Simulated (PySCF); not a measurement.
## NMR shielding calculation of C3H7AlFN

C3H7AlFN, SMILES FCCC#[N+][AlH3-], computed with GIAO LC-wPBE/aug-pcSseg-1 NMR shielding, non-relativistic, gas phase (PySCF 2.14.0).

The geometry comes from this level: GFN2-xTB. It belongs to a series of runs on one base structure; here: LC-wPBE/aug-pcSseg-1; guess atom. Figures and captions count atoms from 1; the log counts them from 0 in places.

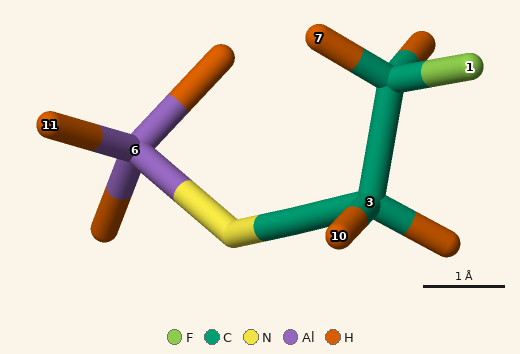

**Figure 1.** The structure as given in the input (stick view, seen at a tilt; atoms are numbered from 1 in the order of the input). Sticks mark near contacts. Bond lengths as drawn: Al–H 1.56 to 1.58 Å, Al–N 2.00 Å, C–C 1.43 to 1.54 Å, C–F 1.37 Å, C–H 1.09 to 1.10 Å and C–N 1.15 Å.

## The input
```
{"job": {"kind": "nmr", "xc": "LC-wPBE", "basis": "aug-pcSseg-1", "pop": true, "scf": {"guess": "atom"}}, "charge": 0, "multiplicity": 1}
F     -3.173083    -0.554118     0.731243
C     -1.816441    -0.574805     0.576017
C     -1.329896     0.868698     0.361744
C      0.072536     0.884707     0.106561
N      1.199225     0.872496    -0.108510
Al     2.754484    -0.386651    -0.084631
H     -1.386547    -1.011790     1.482180
H     -1.593476    -1.203993    -0.291157
H     -1.860335     1.305998    -0.490792
H     -1.547806     1.469978     1.250382
H      2.846930    -0.437898     1.484400
H      3.871160     0.332424    -0.897050
H      1.958859    -1.564558    -0.773893
```

The first line tells a small driver script what to run in PySCF; the rest is the geometry in Å.

Run on 1 CPU thread, shared host.

Command:
```bash
OMP_NUM_THREADS=1 python <driver script> task.json out
```

## The program's output
```
final grid: 105720 points
cycle   1  E = -515.0819384927  dE =  1.444e+00  |g| = 8.725e-01  |ddm| = 7.502e+00
cycle   2  E = -515.0589025039  dE =  2.304e-02  |g| = 9.990e-01  |ddm| = 3.113e+00
cycle   3  E = -515.2415348868  dE = -1.826e-01  |g| = 1.519e-01  |ddm| = 1.379e+00
cycle   4  E = -515.2467735542  dE = -5.239e-03  |g| = 4.715e-02  |ddm| = 4.931e-01
cycle   5  E = -515.2472533131  dE = -4.798e-04  |g| = 1.756e-02  |ddm| = 1.806e-01
cycle   6  E = -515.2473048063  dE = -5.149e-05  |g| = 3.665e-03  |ddm| = 4.268e-02
cycle   7  E = -515.2473093570  dE = -4.551e-06  |g| = 8.306e-04  |ddm| = 1.355e-02
cycle   8  E = -515.2473096092  dE = -2.523e-07  |g| = 2.810e-04  |ddm| = 3.754e-03
cycle   9  E = -515.2473096464  dE = -3.718e-08  |g| = 6.311e-05  |ddm| = 1.293e-03
cycle  10  E = -515.2473096294  dE =  1.707e-08  |g| = 1.972e-05  |ddm| = 3.841e-04
cycle  11  E = -515.2473091797  dE =  4.497e-07  |g| = 7.180e-06  |ddm| = 1.346e-04
cycle  12  E = -515.2473091797  dE = -4.275e-11  |g| = 3.422e-06  |ddm| = 4.465e-05
converged SCF energy = -515.2473091797

GIAO shielding tensors (ppm)
atom      isotropic    diamagn.    paramagn.     s11        s22        s33       span
  0 F      423.552     492.352     -68.800    386.742    410.432    473.482     86.739
  1 C      109.674     242.335    -132.661     75.071     84.103    169.847     94.775
  2 C      171.938     251.985     -80.047    151.233    174.653    189.928     38.694
  3 C       53.887     271.058    -217.172    -63.159    -53.764    278.583    341.742
  4 N       18.955     337.596    -318.642   -133.593   -125.535    315.992    449.585
  5 Al     435.490     792.955    -357.465    423.151    434.163    449.156     26.005
  6 H       26.540      25.775       0.766     22.333     27.432     29.857      7.525
  7 H       26.510      25.471       1.038     22.133     27.445     29.952      7.820
  8 H       28.728      20.871       7.857     24.555     27.438     34.190      9.635
  9 H       28.709      20.288       8.422     24.570     27.347     34.211      9.641
 10 H       27.592      28.988      -1.396     24.604     27.105     31.066      6.461
 11 H       28.026      29.582      -1.556     25.146     26.282     32.649      7.503
 12 H       27.579      28.819      -1.240     24.396     27.759     30.582      6.185
```

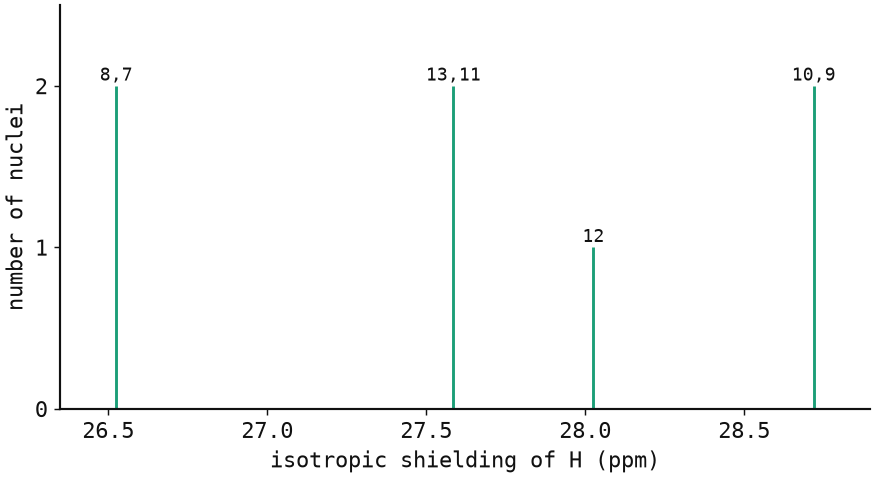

**Figure 2.** Isotropic shieldings of the hydrogen nuclei in this fixed geometry, labelled by atom number; shielding grows to the right, so chemical shift grows to the left. The least shielded is H8 (26.5 ppm), the most shielded H9 (28.7 ppm).

## Results in brief

| quantity | value |
| --- | --- |
| outcome | converged |
| total energy | −515.247309 hartree |
| HOMO | −10.17 eV |
| LUMO | 0.36 eV |
| dipole moment | 5.94 D |
| isotropic shielding, F | 423.6 ppm |
| isotropic shielding, C | 53.9 to 171.9 ppm |
| isotropic shielding, N | 19.0 ppm |
| isotropic shielding, Al | 435.5 ppm |
| isotropic shielding, H | 26.5 to 28.7 ppm |
| wall time | 63 s |
| peak memory | 0.85 GiB |

## Remarks

Settings chosen away from the usual ones: LC-wPBE/aug-pcSseg-1; guess atom.

Hardware: one thread of Arm Neoverse V1. The machine was shared with other jobs.
